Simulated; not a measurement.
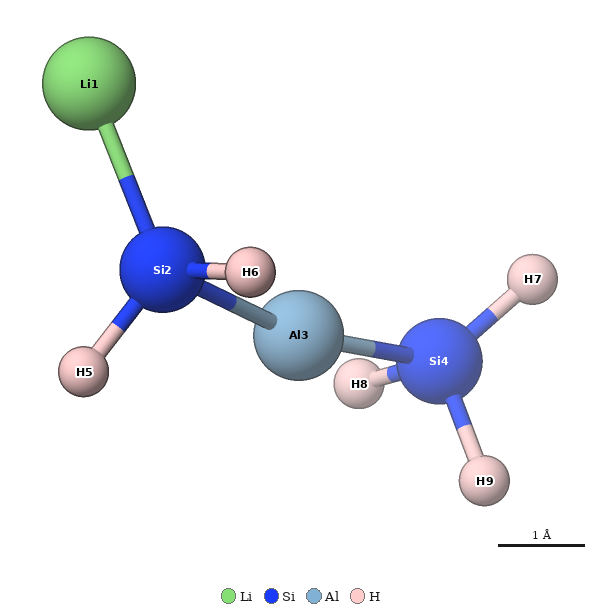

*The structure as given in the input (ball-and-stick view, seen at a tilt; atoms are numbered from 1 in the order of the input). Sticks mark near contacts.*

Run report: AlLiSi$_{2}$H$_{5}$ (charge +1), molecular dynamics (part 1 of 4)

- system: AlLiSi$_{2}$H$_{5}$, charge +1
- method: UKS r2SCAN/STO-3G

It belongs to a series of runs on one base structure; here: dynamics from the last frame of an earlier run. Figures and captions count atoms from 1; the log counts them from 0 in places.

## What the program printed
```
Engine: dft, aarch64-unknown-linux-gnu
Functional definition: r2SCAN
  parameter k0 = 0.174
  parameter k1 = 0.065
  parameter a1 = 4.9479
  exchange = r2scan_x(k0 = k0, k1 = k1, a1 = a1)
  correlation = r2scan_c
463 factors; integrals over basis functions are off by at most 1.8e-4 eV
mean field evaluation 1: about -22363.6825 eV, gradient 1.4e1 eV
mean field evaluation 2: about -22360.7364 eV, gradient 2.1e1 eV
mean field evaluation 4: about -22365.5855 eV, gradient 1.6e0 eV
mean field evaluation 8: about -22365.5746 eV, gradient 5.5e-2 eV
mean field -22365.57468089 eV, -821.9197095918 hartree, gradient 1.9e-5 eV, S^2 0.000000; 0 other end points of the search recorded, 0 dependent functions left out
the calculation of the forces begins
reference -22365.57470116 eV, -821.9197103365 hartree; 24, 24 occupied and 13, 13 virtual orbitals, 463 factors
md step     0: t =     0.00 fs  T =   400.0 K  F+E_penalty+E_count = -22365.57468089 eV  E_kin = 0.361928 eV  conserved = -22365.21275289 eV  (26 SCF iters)
these checks for a lower state are left out or cut short: starts, cluster_reference, orbital_swaps, neighbouring_geometries, increment
463 factors; integrals over basis functions are off by at most 1.8e-4 eV
mean field evaluation 16: about -22365.6676 eV, gradient 3.2e-1 eV
mean field -22365.63520382 eV, -821.9219337684 hartree, gradient 1.8e-5 eV, S^2 0.000000; 0 other end points of the search recorded, 0 dependent functions left out
the calculation of the forces begins
reference -22365.63522407 eV, -821.9219345124 hartree; 24, 24 occupied and 13, 13 virtual orbitals, 463 factors
md step     1: t =     0.50 fs  T =   466.3 K  F+E_penalty+E_count = -22365.63520382 eV  E_kin = 0.421907 eV  conserved = -22365.21329653 eV  (24 SCF iters)
[... from here on the SCF iterations and repeated set-up lines of each step are left out, up to the last step ...]
md step     2: t =     1.00 fs  T =   567.5 K  F+E_penalty+E_count = -22365.72780810 eV  E_kin = 0.513456 eV  conserved = -22365.21435229 eV  (25 SCF iters)
md step     3: t =     1.50 fs  T =   685.5 K  F+E_penalty+E_count = -22365.83604640 eV  E_kin = 0.620293 eV  conserved = -22365.21575300 eV  (25 SCF iters)
md step     4: t =     2.00 fs  T =   797.0 K  F+E_penalty+E_count = -22365.93837106 eV  E_kin = 0.721154 eV  conserved = -22365.21721726 eV  (25 SCF iters)
md step     5: t =     2.50 fs  T =   877.8 K  F+E_penalty+E_count = -22366.01263510 eV  E_kin = 0.794223 eV  conserved = -22365.21841199 eV  (25 SCF iters)
md step     6: t =     3.00 fs  T =   909.0 K  F+E_penalty+E_count = -22366.04142720 eV  E_kin = 0.822439 eV  conserved = -22365.21898835 eV  (25 SCF iters)
md step     7: t =     3.50 fs  T =   882.9 K  F+E_penalty+E_count = -22366.01749247 eV  E_kin = 0.798837 eV  conserved = -22365.21865531 eV  (25 SCF iters)
md step     8: t =     4.00 fs  T =   807.6 K  F+E_penalty+E_count = -22365.94804640 eV  E_kin = 0.730748 eV  conserved = -22365.21729805 eV  (25 SCF iters)
md step     9: t =     4.50 fs  T =   708.2 K  F+E_penalty+E_count = -22365.85601460 eV  E_kin = 0.640835 eV  conserved = -22365.21517912 eV  (25 SCF iters)
md step    10: t =     5.00 fs  T =   621.5 K  F+E_penalty+E_count = -22365.77541700 eV  E_kin = 0.562384 eV  conserved = -22365.21303252 eV  (25 SCF iters)
md step    11: t =     5.50 fs  T =   583.7 K  F+E_penalty+E_count = -22365.73991222 eV  E_kin = 0.528109 eV  conserved = -22365.21180274 eV  (25 SCF iters)
md step    12: t =     6.00 fs  T =   615.1 K  F+E_penalty+E_count = -22365.76859876 eV  E_kin = 0.556519 eV  conserved = -22365.21207926 eV  (23 SCF iters)
md step    13: t =     6.50 fs  T =   711.4 K  F+E_penalty+E_count = -22365.85733456 eV  E_kin = 0.643681 eV  conserved = -22365.21365377 eV  (25 SCF iters)
md step    14: t =     7.00 fs  T =   846.7 K  F+E_penalty+E_count = -22365.98175555 eV  E_kin = 0.766067 eV  conserved = -22365.21568833 eV  (24 SCF iters)
md step    15: t =     7.50 fs  T =   986.1 K  F+E_penalty+E_count = -22366.10959096 eV  E_kin = 0.892258 eV  conserved = -22365.21733255 eV  (24 SCF iters)
md step    16: t =     8.00 fs  T =  1100.2 K  F+E_penalty+E_count = -22366.21364641 eV  E_kin = 0.995498 eV  conserved = -22365.21814808 eV  (25 SCF iters)
md step    17: t =     8.50 fs  T =  1172.3 K  F+E_penalty+E_count = -22366.27886925 eV  E_kin = 1.060687 eV  conserved = -22365.21818262 eV  (26 SCF iters)
md step    18: t =     9.00 fs  T =  1198.9 K  F+E_penalty+E_count = -22366.30246040 eV  E_kin = 1.084779 eV  conserved = -22365.21768156 eV  (24 SCF iters)
md step    19: t =     9.50 fs  T =  1186.4 K  F+E_penalty+E_count = -22366.29038174 eV  E_kin = 1.073457 eV  conserved = -22365.21692490 eV  (23 SCF iters)
md step    20: t =    10.00 fs  T =  1146.3 K  F+E_penalty+E_count = -22366.25329557 eV  E_kin = 1.037211 eV  conserved = -22365.21608455 eV  (24 SCF iters)
md step    21: t =    10.50 fs  T =  1092.5 K  F+E_penalty+E_count = -22366.20373086 eV  E_kin = 0.988483 eV  conserved = -22365.21524789 eV  (27 SCF iters)
md step    22: t =    11.00 fs  T =  1038.9 K  F+E_penalty+E_count = -22366.15451489 eV  E_kin = 0.940055 eV  conserved = -22365.21445972 eV  (25 SCF iters)
md step    23: t =    11.50 fs  T =   999.1 K  F+E_penalty+E_count = -22366.11781589 eV  E_kin = 0.904035 eV  conserved = -22365.21378139 eV  (25 SCF iters)
md step    24: t =    12.00 fs  T =   984.4 K  F+E_penalty+E_count = -22366.10403523 eV  E_kin = 0.890718 eV  conserved = -22365.21331755 eV  (25 SCF iters)
md step    25: t =    12.50 fs  T =  1002.3 K  F+E_penalty+E_count = -22366.12013463 eV  E_kin = 0.906931 eV  conserved = -22365.21320394 eV  (25 SCF iters)
md step    26: t =    13.00 fs  T =  1054.4 K  F+E_penalty+E_count = -22366.16760188 eV  E_kin = 0.954055 eV  conserved = -22365.21354723 eV  (25 SCF iters)
md step    27: t =    13.50 fs  T =  1134.6 K  F+E_penalty+E_count = -22366.24092747 eV  E_kin = 1.026567 eV  conserved = -22365.21436024 eV  (24 SCF iters)
md step    28: t =    14.00 fs  T =  1228.9 K  F+E_penalty+E_count = -22366.32750586 eV  E_kin = 1.111966 eV  conserved = -22365.21553950 eV  (25 SCF iters)
md step    29: t =    14.50 fs  T =  1317.9 K  F+E_penalty+E_count = -22366.40935369 eV  E_kin = 1.192484 eV  conserved = -22365.21687003 eV  (25 SCF iters)
md step    30: t =    15.00 fs  T =  1379.8 K  F+E_penalty+E_count = -22366.46650351 eV  E_kin = 1.248429 eV  conserved = -22365.21807463 eV  (25 SCF iters)
md step    31: t =    15.50 fs  T =  1395.4 K  F+E_penalty+E_count = -22366.48144076 eV  E_kin = 1.262602 eV  conserved = -22365.21883910 eV  (25 SCF iters)
md step    32: t =    16.00 fs  T =  1354.1 K  F+E_penalty+E_count = -22366.44408056 eV  E_kin = 1.225240 eV  conserved = -22365.21884015 eV  (25 SCF iters)
md step    33: t =    16.50 fs  T =  1258.5 K  F+E_penalty+E_count = -22366.35657651 eV  E_kin = 1.138707 eV  conserved = -22365.21786989 eV  (25 SCF iters)
md step    34: t =    17.00 fs  T =  1127.5 K  F+E_penalty+E_count = -22366.23620420 eV  E_kin = 1.020213 eV  conserved = -22365.21599150 eV  (25 SCF iters)
md step    35: t =    17.50 fs  T =   994.6 K  F+E_penalty+E_count = -22366.11364972 eV  E_kin = 0.899893 eV  conserved = -22365.21375638 eV  (24 SCF iters)
md step    36: t =    18.00 fs  T =   897.6 K  F+E_penalty+E_count = -22366.02421481 eV  E_kin = 0.812126 eV  conserved = -22365.21208883 eV  (25 SCF iters)
md step    37: t =    18.50 fs  T =   864.2 K  F+E_penalty+E_count = -22365.99375830 eV  E_kin = 0.781946 eV  conserved = -22365.21181228 eV  (25 SCF iters)
md step    38: t =    19.00 fs  T =   899.1 K  F+E_penalty+E_count = -22366.02658388 eV  E_kin = 0.813536 eV  conserved = -22365.21304740 eV  (24 SCF iters)
md step    39: t =    19.50 fs  T =   982.0 K  F+E_penalty+E_count = -22366.10366856 eV  E_kin = 0.888548 eV  conserved = -22365.21512083 eV  (25 SCF iters)
md step    40: t =    20.00 fs  T =  1078.1 K  F+E_penalty+E_count = -22366.19252961 eV  E_kin = 0.975450 eV  conserved = -22365.21707993 eV  (25 SCF iters)
md step    41: t =    20.50 fs  T =  1153.0 K  F+E_penalty+E_count = -22366.26149929 eV  E_kin = 1.043216 eV  conserved = -22365.21828314 eV  (25 SCF iters)
md step    42: t =    21.00 fs  T =  1183.9 K  F+E_penalty+E_count = -22366.28984149 eV  E_kin = 1.071245 eV  conserved = -22365.21859643 eV  (25 SCF iters)
md step    43: t =    21.50 fs  T =  1163.0 K  F+E_penalty+E_count = -22366.27051606 eV  E_kin = 1.052303 eV  conserved = -22365.21821318 eV  (26 SCF iters)
md step    44: t =    22.00 fs  T =  1094.5 K  F+E_penalty+E_count = -22366.20773916 eV  E_kin = 0.990318 eV  conserved = -22365.21742103 eV  (25 SCF iters)
md step    45: t =    22.50 fs  T =   990.7 K  F+E_penalty+E_count = -22366.11286724 eV  E_kin = 0.896433 eV  conserved = -22365.21643437 eV  (25 SCF iters)
md step    46: t =    23.00 fs  T =   868.2 K  F+E_penalty+E_count = -22366.00097378 eV  E_kin = 0.785587 eV  conserved = -22365.21538671 eV  (25 SCF iters)
md step    47: t =    23.50 fs  T =   745.1 K  F+E_penalty+E_count = -22365.88856286 eV  E_kin = 0.674196 eV  conserved = -22365.21436705 eV  (25 SCF iters)
md step    48: t =    24.00 fs  T =   639.3 K  F+E_penalty+E_count = -22365.79189119 eV  E_kin = 0.578414 eV  conserved = -22365.21347679 eV  (25 SCF iters)
md step    49: t =    24.50 fs  T =   566.2 K  F+E_penalty+E_count = -22365.72513461 eV  E_kin = 0.512279 eV  conserved = -22365.21285586 eV  (24 SCF iters)
md step    50: t =    25.00 fs  T =   536.5 K  F+E_penalty+E_count = -22365.69806235 eV  E_kin = 0.485398 eV  conserved = -22365.21266438 eV  (23 SCF iters)
md step    51: t =    25.50 fs  T =   553.3 K  F+E_penalty+E_count = -22365.71361948 eV  E_kin = 0.500619 eV  conserved = -22365.21300098 eV  (23 SCF iters)
md step    52: t =    26.00 fs  T =   610.7 K  F+E_penalty+E_count = -22365.76645132 eV  E_kin = 0.552599 eV  conserved = -22365.21385270 eV  (25 SCF iters)
md step    53: t =    26.50 fs  T =   694.2 K  F+E_penalty+E_count = -22365.84318055 eV  E_kin = 0.628092 eV  conserved = -22365.21508869 eV  (25 SCF iters)
md step    54: t =    27.00 fs  T =   782.6 K  F+E_penalty+E_count = -22365.92457680 eV  E_kin = 0.708090 eV  conserved = -22365.21648641 eV  (25 SCF iters)
md step    55: t =    27.50 fs  T =   852.5 K  F+E_penalty+E_count = -22365.98911220 eV  E_kin = 0.771325 eV  conserved = -22365.21778710 eV  (25 SCF iters)
md step    56: t =    28.00 fs  T =   882.5 K  F+E_penalty+E_count = -22366.01724135 eV  E_kin = 0.798547 eV  conserved = -22365.21869404 eV  (25 SCF iters)
md step    57: t =    28.50 fs  T =   859.0 K  F+E_penalty+E_count = -22365.99614730 eV  E_kin = 0.777251 eV  conserved = -22365.21889634 eV  (25 SCF iters)
md step    58: t =    29.00 fs  T =   780.8 K  F+E_penalty+E_count = -22365.92462004 eV  E_kin = 0.706500 eV  conserved = -22365.21811969 eV  (25 SCF iters)
md step    59: t =    29.50 fs  T =   663.7 K  F+E_penalty+E_count = -22365.81682573 eV  E_kin = 0.600487 eV  conserved = -22365.21633916 eV  (25 SCF iters)
md step    60: t =    30.00 fs  T =   539.4 K  F+E_penalty+E_count = -22365.70208035 eV  E_kin = 0.488089 eV  conserved = -22365.21399088 eV  (25 SCF iters)
md step    61: t =    30.50 fs  T =   448.2 K  F+E_penalty+E_count = -22365.61756605 eV  E_kin = 0.405570 eV  conserved = -22365.21199583 eV  (23 SCF iters)
md step    62: t =    31.00 fs  T =   423.3 K  F+E_penalty+E_count = -22365.59428085 eV  E_kin = 0.382981 eV  conserved = -22365.21129953 eV  (23 SCF iters)
md step    63: t =    31.50 fs  T =   476.1 K  F+E_penalty+E_count = -22365.64300346 eV  E_kin = 0.430773 eV  conserved = -22365.21223000 eV  (23 SCF iters)
md step    64: t =    32.00 fs  T =   591.5 K  F+E_penalty+E_count = -22365.74948865 eV  E_kin = 0.535245 eV  conserved = -22365.21424351 eV  (23 SCF iters)
md step    65: t =    32.50 fs  T =   736.1 K  F+E_penalty+E_count = -22365.88237063 eV  E_kin = 0.666001 eV  conserved = -22365.21636993 eV  (25 SCF iters)
md step    66: t =    33.00 fs  T =   872.8 K  F+E_penalty+E_count = -22366.00756616 eV  E_kin = 0.789702 eV  conserved = -22365.21786446 eV  (25 SCF iters)
md step    67: t =    33.50 fs  T =   974.2 K  F+E_penalty+E_count = -22366.09993668 eV  E_kin = 0.881464 eV  conserved = -22365.21847224 eV  (25 SCF iters)
md step    68: t =    34.00 fs  T =  1027.2 K  F+E_penalty+E_count = -22366.14777007 eV  E_kin = 0.929442 eV  conserved = -22365.21832775 eV  (24 SCF iters)
md step    69: t =    34.50 fs  T =  1032.0 K  F+E_penalty+E_count = -22366.15144751 eV  E_kin = 0.933773 eV  conserved = -22365.21767430 eV  (25 SCF iters)
md step    70: t =    35.00 fs  T =   998.2 K  F+E_penalty+E_count = -22366.11993154 eV  E_kin = 0.903194 eV  conserved = -22365.21673756 eV  (24 SCF iters)
md step    71: t =    35.50 fs  T =   941.2 K  F+E_penalty+E_count = -22366.06730901 eV  E_kin = 0.851640 eV  conserved = -22365.21566921 eV  (25 SCF iters)
md step    72: t =    36.00 fs  T =   879.3 K  F+E_penalty+E_count = -22366.01019476 eV  E_kin = 0.795593 eV  conserved = -22365.21460175 eV  (25 SCF iters)
md step    73: t =    36.50 fs  T =   830.8 K  F+E_penalty+E_count = -22365.96541705 eV  E_kin = 0.751735 eV  conserved = -22365.21368231 eV  (25 SCF iters)
md step    74: t =    37.00 fs  T =   811.7 K  F+E_penalty+E_count = -22365.94750296 eV  E_kin = 0.734422 eV  conserved = -22365.21308083 eV  (24 SCF iters)
md step    75: t =    37.50 fs  T =   832.2 K  F+E_penalty+E_count = -22365.96593532 eV  E_kin = 0.752991 eV  conserved = -22365.21294407 eV  (25 SCF iters)
md step    76: t =    38.00 fs  T =   894.7 K  F+E_penalty+E_count = -22366.02288787 eV  E_kin = 0.809562 eV  conserved = -22365.21332584 eV  (24 SCF iters)
md step    77: t =    38.50 fs  T =   992.7 K  F+E_penalty+E_count = -22366.11238205 eV  E_kin = 0.898217 eV  conserved = -22365.21416525 eV  (24 SCF iters)
md step    78: t =    39.00 fs  T =  1111.7 K  F+E_penalty+E_count = -22366.22123594 eV  E_kin = 1.005921 eV  conserved = -22365.21531497 eV  (24 SCF iters)
md step    79: t =    39.50 fs  T =  1232.1 K  F+E_penalty+E_count = -22366.33141314 eV  E_kin = 1.114822 eV  conserved = -22365.21659076 eV  (24 SCF iters)
md step    80: t =    40.00 fs  T =  1332.0 K  F+E_penalty+E_count = -22366.42303411 eV  E_kin = 1.205234 eV  conserved = -22365.21780016 eV  (24 SCF iters)
md step    81: t =    40.50 fs  T =  1391.3 K  F+E_penalty+E_count = -22366.47760745 eV  E_kin = 1.258880 eV  conserved = -22365.21872788 eV  (24 SCF iters)
md step    82: t =    41.00 fs  T =  1395.4 K  F+E_penalty+E_count = -22366.48164011 eV  E_kin = 1.262552 eV  conserved = -22365.21908797 eV  (25 SCF iters)
md step    83: t =    41.50 fs  T =  1339.9 K  F+E_penalty+E_count = -22366.43096671 eV  E_kin = 1.212353 eV  conserved = -22365.21861333 eV  (24 SCF iters)
md step    84: t =    42.00 fs  T =  1235.1 K  F+E_penalty+E_count = -22366.33471439 eV  E_kin = 1.117546 eV  conserved = -22365.21716856 eV  (24 SCF iters)
md step    85: t =    42.50 fs  T =  1106.9 K  F+E_penalty+E_count = -22366.21659436 eV  E_kin = 1.001538 eV  conserved = -22365.21505678 eV  (24 SCF iters)
md step    86: t =    43.00 fs  T =   991.2 K  F+E_penalty+E_count = -22366.10987399 eV  E_kin = 0.896830 eV  conserved = -22365.21304426 eV  (25 SCF iters)
md step    87: t =    43.50 fs  T =   921.1 K  F+E_penalty+E_count = -22366.04552249 eV  E_kin = 0.833460 eV  conserved = -22365.21206283 eV  (24 SCF iters)
md step    88: t =    44.00 fs  T =   912.8 K  F+E_penalty+E_count = -22366.03846950 eV  E_kin = 0.825895 eV  conserved = -22365.21257450 eV  (24 SCF iters)
md step    89: t =    44.50 fs  T =   957.8 K  F+E_penalty+E_count = -22366.08085172 eV  E_kin = 0.866619 eV  conserved = -22365.21423263 eV  (25 SCF iters)
md step    90: t =    45.00 fs  T =  1028.7 K  F+E_penalty+E_count = -22366.14699848 eV  E_kin = 0.930806 eV  conserved = -22365.21619225 eV  (25 SCF iters)
md step    91: t =    45.50 fs  T =  1092.2 K  F+E_penalty+E_count = -22366.20592933 eV  E_kin = 0.988242 eV  conserved = -22365.21768705 eV  (24 SCF iters)
md step    92: t =    46.00 fs  T =  1121.4 K  F+E_penalty+E_count = -22366.23304582 eV  E_kin = 1.014660 eV  conserved = -22365.21838620 eV  (24 SCF iters)
md step    93: t =    46.50 fs  T =  1102.4 K  F+E_penalty+E_count = -22366.21581514 eV  E_kin = 0.997498 eV  conserved = -22365.21831743 eV  (24 SCF iters)
md step    94: t =    47.00 fs  T =  1034.6 K  F+E_penalty+E_count = -22366.15384659 eV  E_kin = 0.936167 eV  conserved = -22365.21768004 eV  (24 SCF iters)
md step    95: t =    47.50 fs  T =   927.8 K  F+E_penalty+E_count = -22366.05617375 eV  E_kin = 0.839492 eV  conserved = -22365.21668217 eV  (24 SCF iters)
md step    96: t =    48.00 fs  T =   798.5 K  F+E_penalty+E_count = -22365.93800642 eV  E_kin = 0.722494 eV  conserved = -22365.21551210 eV  (24 SCF iters)
md step    97: t =    48.50 fs  T =   666.8 K  F+E_penalty+E_count = -22365.81766270 eV  E_kin = 0.603320 eV  conserved = -22365.21434248 eV  (24 SCF iters)
md step    98: t =    49.00 fs  T =   552.9 K  F+E_penalty+E_count = -22365.71363657 eV  E_kin = 0.500279 eV  conserved = -22365.21335724 eV  (24 SCF iters)
md step    99: t =    49.50 fs  T =   473.9 K  F+E_penalty+E_count = -22365.64156346 eV  E_kin = 0.428833 eV  conserved = -22365.21273057 eV  (25 SCF iters)
```

Time and hardware: the r2SCAN/STO-3G dynamics run behind this (9 atoms in its input) needed 11 min of wall time on one thread of Arm Neoverse V2, with a peak memory of 0.18 GiB. The command was `dft run input.yaml --threads 1 --pin off --max-ram 2048MiB --backend cpu --events-out ev --progress --plain --runs-dir out`. The host was shared with other jobs. The program was a development build.
